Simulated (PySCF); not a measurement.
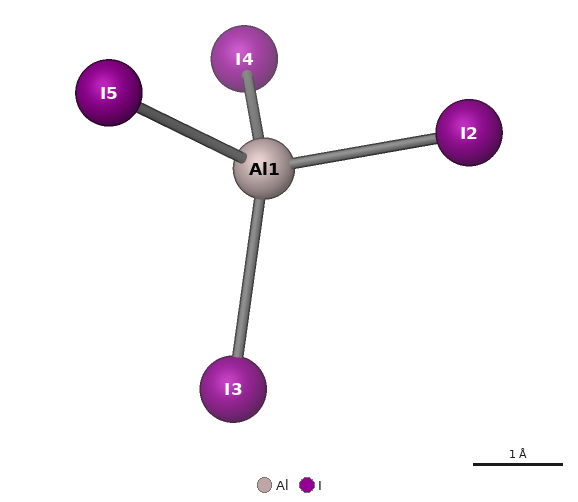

Orthographic view. Depth is shown by fading: the farther an atom, the more it takes the colour of the background. Charge −1, singlet. The geometry was computed by an optimisation with PBE0-D3(BJ)/def2-SVP. No frequency run is at hand to confirm it as a minimum.

Write a Z-matrix (Å, degrees) in the order of the atom numbers, with these reference atoms: 2 to 1; 3 to 1, 2; 4 to 1, 2, 3; 5 to 1, 2, 4.

```
Al 
I    1   2.553
I    1   2.555   2   109.8
I    1   2.553   2   109.4   3  -120.0
I    1   2.554   2   109.2   4  -119.9
```

The PBE0-D3(BJ)/def2-SVP geometry optimisation behind this (5 atoms in its input) took 81 s of wall time on one thread of Intel Xeon at 2.7 GHz, with a peak memory of 0.55 GiB. The host was shared with other jobs.
